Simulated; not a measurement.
# Electrostatic potential of Al(210)

A slab of Al(210) between vacuum on both sides (PBE-D3(BJ), 16 × 14 k-points in the plane). The curve is the electrostatic potential energy of an electron, averaged over planes parallel to the surface; zero is the Fermi level.

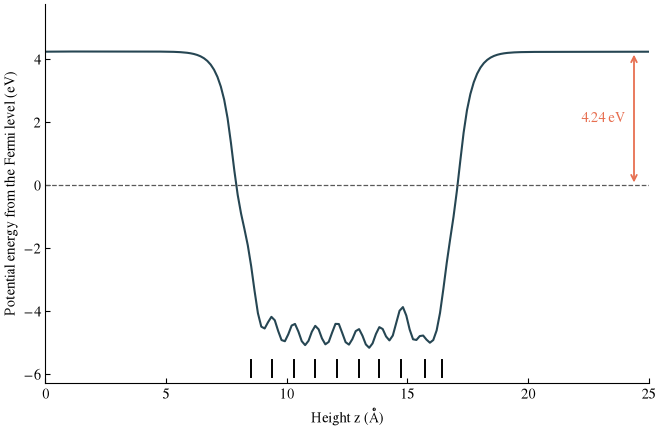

Away from the slab the potential is flat, and its height above the Fermi level is the work function: 4.24 eV on the upper face and 4.25 eV on the lower one. The ticks at the foot mark the ten atomic layers, 7.9 Å from the first to the last. Near the lower face the layers keep the bulk's spacing, near the upper one they are relaxed. Near the atoms the curve depends on how their cores are smoothed; only its flat parts count here.

Values given without a source come from calculations.

Measured cost: 2.3 min on 2 threads of Arm Neoverse V1, shared host (SCF and DOS, PBE-D3(BJ), Al, 10 atoms, k-mesh 16×14×1, cutoff 420 eV).
